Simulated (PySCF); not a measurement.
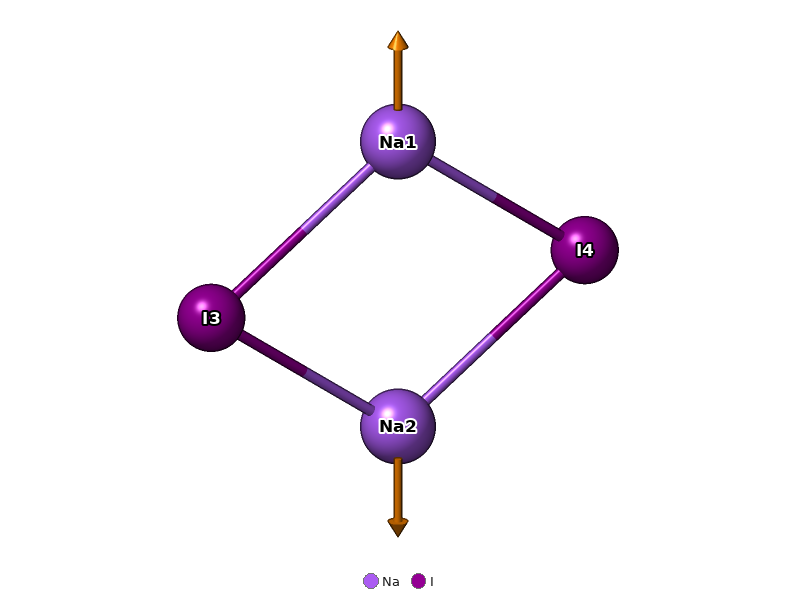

The arrows show one normal mode. Harmonic vibrations computed with RKS-based PBE0, Na def2-TZVP, I def2-TZVP with ECP28; scalar-relativistic core potentials; density fitting (PySCF 2.14.0) at a stationary point of the same level.

**Estimate its harmonic wavenumber.**

186 cm⁻¹, symmetry ag in D2h, infrared intensity 0.0 km/mol; it is mode 5 of 6 counted from the lowest.

Cost: the PySCF run behind this (4 atoms in its input) needed 90 s (wall time) on 4 threads of Arm Neoverse N1. The host was shared, so the time is rough.
